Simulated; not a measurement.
**BClH3P: interaction energy of a dimer with the counterpoise correction, by script**

How strongly do two molecules of BClH3P bind, and how much of that is basis error? The task is the interaction energy of a dimer with the counterpoise correction, for BClH3P. SMILES: PBCl.

Program: an electronic-structure code through its Python package. Level of theory: B3LYP+D3(BJ)/cc-pVDZ. These are calculated values, not measurements.

### 1 Starting point

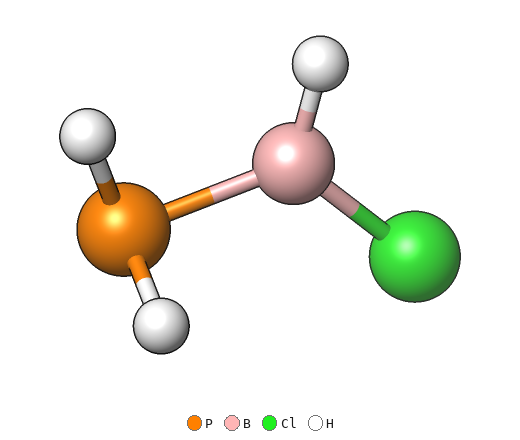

The starting structure, viewed from a chosen angle; phosphorus orange, boron pink, chlorine green, hydrogen white.

No structure file is read: the coordinates are typed or built in the script.

### 2 The code

The input, dimer_bclh3p.py:

```python
"""Binding of a BClH3P dimer at a trial geometry."""

import dft as az

FIRST = [
    ("P", (-1.0134, -0.307, -0.606)),
    ("B", (0.7656, 0.2177, -0.0774)),
    ("Cl", (2.1381, -1.0112, -0.1198)),
    ("H", (-1.2308, -1.1116, 0.5838)),
    ("H", (-1.6342, 0.8889, -0.0629)),
    ("H", (0.9747, 1.3232, 0.2823)),
]
SECOND = [
    ("P", (5.074, 3.3159, -3.0225)),
    ("B", (3.6811, 2.3927, -2.0597)),
    ("Cl", (3.5252, 2.6075, -0.2362)),
    ("H", (6.1313, 2.4787, -2.4826)),
    ("H", (4.8967, 2.529, -4.2307)),
    ("H", (2.9335, 1.6825, -2.6359)),
]

def energy(atoms, ghosts=()):
    molecule = az.Crystal.molecule()
    for symbol, xyz in atoms:
        molecule = molecule.atom(symbol, xyz)
    calc = (
        molecule.calculation()
        .basis(gaussian="cc-pVDZ")
        .functional("b3lyp", dispersion="d3bj")
    )
    deck = calc.input()
    if ghosts:
        deck = deck.set(az.key.basis.gaussian.ghost_atoms, [{"symbol": s, "position_ang": list(xyz)} for s, xyz in ghosts])
    return az.Session.from_dict(deck).plan().execute().report["free_energy_ev"]

# ghost atoms carry the functions of the partner
both = energy(FIRST + SECOND)
alone = energy(FIRST) + energy(SECOND)
ghosted = energy(FIRST, SECOND) + energy(SECOND, FIRST)
print(f"dimer {both:.6f} eV")
print(f"interaction, uncorrected   {23.060548 * (both - alone):8.3f} kcal/mol")
print(f"interaction, counterpoise  {23.060548 * (both - ghosted):8.3f} kcal/mol")
print(f"basis-set superposition    {23.060548 * (alone - ghosted):8.3f} kcal/mol")
```

### 3 The calls as engine input

The engine receives this input (first run):

```yaml
crystal:
  periodic: [false, false, false]
  atoms:
    - { symbol: P, position_ang: [-1.0134, -0.307, -0.606] }
    - { symbol: B, position_ang: [0.7656, 0.2177, -0.0774] }
    - { symbol: Cl, position_ang: [2.1381, -1.0112, -0.1198] }
    - { symbol: H, position_ang: [-1.2308, -1.1116, 0.5838] }
    - { symbol: H, position_ang: [-1.6342, 0.8889, -0.0629] }
    - { symbol: H, position_ang: [0.9747, 1.3232, 0.2823] }
    - { symbol: P, position_ang: [5.074, 3.3159, -3.0225] }
    - { symbol: B, position_ang: [3.6811, 2.3927, -2.0597] }
    - { symbol: Cl, position_ang: [3.5252, 2.6075, -0.2362] }
    - { symbol: H, position_ang: [6.1313, 2.4787, -2.4826] }
    - { symbol: H, position_ang: [4.8967, 2.529, -4.2307] }
    - { symbol: H, position_ang: [2.9335, 1.6825, -2.6359] }
basis:
  gaussian:
    orbitals: cc-pVDZ
hamiltonian:
  xc: b3lyp
  dispersion: d3bj
```

### 4 The run

Run with:

```
$ python dimer_bclh3p.py
```

The log of the run:

```text
dimer -45077.058738 eV
interaction, uncorrected     -1.274 kcal/mol
interaction, counterpoise    -0.756 kcal/mol
basis-set superposition       0.517 kcal/mol
```

It took 17 s on 1 thread of Intel Xeon Platinum 8488C (Sapphire Rapids), shared host; peak memory 0.39 GiB.

### 5 What changed from run to run

The engine's inputs for some of the other runs:

Run 2, against run 1:

```diff
@@ -10,6 +9,0 @@
-    - { symbol: P, position_ang: [5.074, 3.3159, -3.0225] }
-    - { symbol: B, position_ang: [3.6811, 2.3927, -2.0597] }
-    - { symbol: Cl, position_ang: [3.5252, 2.6075, -0.2362] }
-    - { symbol: H, position_ang: [6.1313, 2.4787, -2.4826] }
-    - { symbol: H, position_ang: [4.8967, 2.529, -4.2307] }
-    - { symbol: H, position_ang: [2.9335, 1.6825, -2.6359] }
```

Run 3, against run 1:

```diff
@@ -4,6 +3,0 @@
-    - { symbol: P, position_ang: [-1.0134, -0.307, -0.606] }
-    - { symbol: B, position_ang: [0.7656, 0.2177, -0.0774] }
-    - { symbol: Cl, position_ang: [2.1381, -1.0112, -0.1198] }
-    - { symbol: H, position_ang: [-1.2308, -1.1116, 0.5838] }
-    - { symbol: H, position_ang: [-1.6342, 0.8889, -0.0629] }
-    - { symbol: H, position_ang: [0.9747, 1.3232, 0.2823] }
```

Run 4, against run 1:

```diff
@@ -10,6 +9,0 @@
-    - { symbol: P, position_ang: [5.074, 3.3159, -3.0225] }
-    - { symbol: B, position_ang: [3.6811, 2.3927, -2.0597] }
-    - { symbol: Cl, position_ang: [3.5252, 2.6075, -0.2362] }
-    - { symbol: H, position_ang: [6.1313, 2.4787, -2.4826] }
-    - { symbol: H, position_ang: [4.8967, 2.529, -4.2307] }
-    - { symbol: H, position_ang: [2.9335, 1.6825, -2.6359] }
@@ -18,0 +13,7 @@
+    ghost_atoms:
+      - { symbol: P, position_ang: [5.074, 3.3159, -3.0225] }
+      - { symbol: B, position_ang: [3.6811, 2.3927, -2.0597] }
+      - { symbol: Cl, position_ang: [3.5252, 2.6075, -0.2362] }
+      - { symbol: H, position_ang: [6.1313, 2.4787, -2.4826] }
+      - { symbol: H, position_ang: [4.8967, 2.529, -4.2307] }
+      - { symbol: H, position_ang: [2.9335, 1.6825, -2.6359] }
```

Lines on the test bed's own set-up are left out of the output.

### 6 The engine's runs

The 5 runs, in the order started:

```tsv
run	system	ghost atoms	energy (eV)	SCF cycles	CPU time (s)
1	B2Cl2H6P2	not set	-45077.0587	17	6.5
2	BClH3P	not set	-22538.5017	16	1.6
3	BClH3P	not set	-22538.5018	16	1.4
4	BClH3P	a list of 6	-22538.5088	15	3.2
5	BClH3P	a list of 6	-22538.5171	15	3.7
```

Totals carry meaning only in balanced differences at one level of theory.

### 7 Results

```
                        quantity            value
 interaction energy, uncorrected  -1.274 kcal/mol
interaction energy, counterpoise  -0.756 kcal/mol
                   runs compared                5
```

The counterpoise correction takes away 41 % of the apparent binding. Uncorrected it is -1.274 kcal/mol, with the counterpoise correction -0.756 kcal/mol; the difference, 0.52 kcal/mol, is the superposition error. Reading the output:
- The dimer is a generated trial pose of unrelaxed monomers, not a minimum, so the figure is no binding energy, and the basis set is small.
- b3lyp holds the VWN-RPA fit, as in Gaussian; the form of ORCA and Turbomole is b3lyp5.
